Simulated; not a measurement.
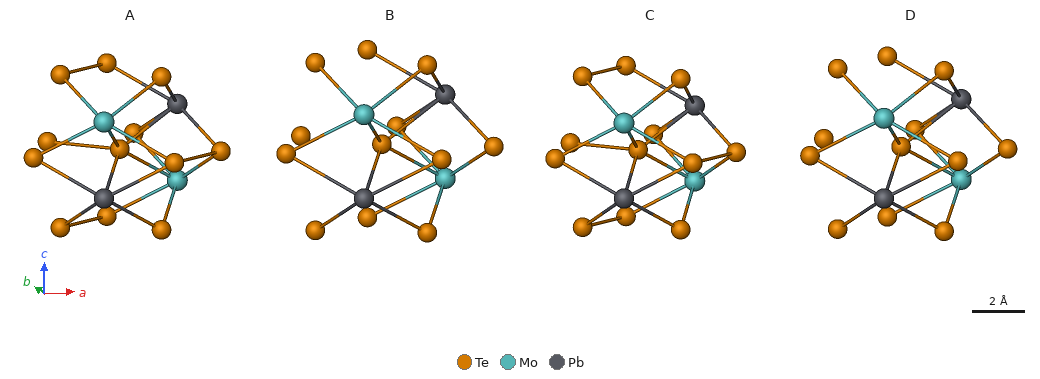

4 geometries from one relaxation of a crystal of Te4MoPb (built on the Ta4CoNi-97 type type), in shuffled order. The picture is a ball-and-stick view of the atoms within 5.0 Å of the atom that moves most (axes of the conventional cell (2 times the calculation's cell)), seen slightly off an axis. Lengths and directions refer to the drawn axes.

Level of theory: DFT, PBEsol, plane waves, PAW. (plane-wave cutoff 420 eV; k-point mesh 4 × 4 × 4; occupations fermi dirac; smearing width 0.03 eV; no spin polarisation; cell and atoms relaxed; force threshold 0.01 eV/Å; at most 120 steps)

Order the frames from highest to lowest energy.

Answer. B, D, A, C. They are steps 0, 1, 2, 7, at +617 meV per atom, +273 meV per atom, +42.4 meV per atom relative to the last. The largest moves relative to the cell, 0.069 Å, are those of Te atoms. Pb and Mo stay in place. Cell: a = b 8.245 → 7.187 Å (−12.8 %), c 6.591 → 5.926 Å (−10.1 %). Volume −31.7 %. Some distances before and after: Te–Te 3.735 → 3.118 Å, Pb–Te 3.508 → 3.101 Å, Mo–Te 3.508 → 3.101 Å, Te–Te 3.905 → 3.555 Å. Bond angles that change, for instance: Mo–Te–Pb 112.4° → 110.1°, Mo–Te–Mo 145.3° → 143.1°, Pb–Te–Pb 145.3° → 143.1°. The space group stays I422 (No. 97). Over 5 accepted moves (7 points after the start) the energy falls by 617 meV per atom. Largest force component: 0.095 eV/Å at the start, 0.0031 eV/Å at the end. The pressure goes from −11.43 to −0.02 GPa. The line search rejected the trial step at point 3 of the run. The SCF was repeated once at an unchanged geometry on a basis and grid sized afresh for the cell, which shifted the energy by 0.9 meV per atom at most. Cost: 39 s on 2 threads of Arm Neoverse V2, on a shared host, peak memory 0.54 GiB.
